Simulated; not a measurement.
## BH3O: single-point calculation

System: BH3O.
Method: MP2/def2-TZVPD, RHF.

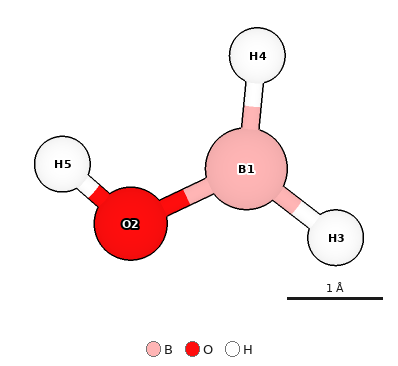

Figure 1. The input geometry (ball-and-stick view, seen on its broad side; atoms are numbered from 1 in the order of the input).

### Summary

| quantity | value |
| --- | --- |
| outcome | converged |
| total energy | −101.716019 hartree |
| SCF energy | −101.371711 hartree |
| MP2 energy | −101.716019 hartree |
| correlation energy | −0.344308 hartree |
| basis functions | 104 |
| SCF solution under orbital rotations | stable |
| hardware | 1 thread of Intel Xeon @ 2.50GHz (Skylake/Cascade Lake), 189 GiB of memory available, shared host |
| wall time | 1.7 s |
| peak memory | 0.13 GiB |

### Input file
```yaml
basis:
  gaussian:
    orbitals: def2-TZVPD
crystal:
  periodic: [false, false, false]
  atoms:
    - {symbol: B, position_ang: [-0.236600, -0.338080, 0.082980]}
    - {symbol: O, position_ang: [0.403500, 0.816520, 0.354180]}
    - {symbol: H, position_ang: [-0.830300, -0.850780, 0.986080]}
    - {symbol: H, position_ang: [-0.200600, -0.814180, -1.019820]}
    - {symbol: H, position_ang: [0.864000, 1.186520, -0.403420]}
correlation:
  method: mp2
  frozen_orbitals: {B: 1, H: 0, O: 1}
```

Run as:
```bash
dft run in.yaml --threads 1 --pin off --max-ram 2610MiB --events-out events.jsonl --progress --plain --runs-dir runs
```

### The program's output
```
Functional definition: HF
  name "HF"
  exchange = exact_x
  correlation = 0
711 factors; integrals over basis functions are off by at most 1.1e-3 eV
mean field evaluation 1: about -2756.4668 eV, gradient 3.2e1 eV
mean field evaluation 2: about -2756.4671 eV, gradient 3.2e1 eV
mean field evaluation 4: about -2758.4454 eV, gradient 2.4e0 eV
mean field evaluation 8: about -2758.4647 eV, gradient 8.0e-2 eV
mean field -2758.46477577 eV, -101.3717107551 hartree, gradient 2.1e-6 eV, S^2 0.000000; 0 other end points of the search recorded, 0 dependent functions left out
2 core orbitals not correlated: weight in the atoms' cores, before any rotation towards them, 1.000 or more for the frozen orbitals, at most 0.000 for the correlated occupied ones
reference -2758.46477577 eV, -101.3717107551 hartree; 6, 6 occupied and 96, 96 virtual orbitals, 711 factors
second order -9.36910384 eV of doubles, -0.00000000 eV of singles
Total energy: -2767.83387961 eV, -101.7160189706 hartree
```
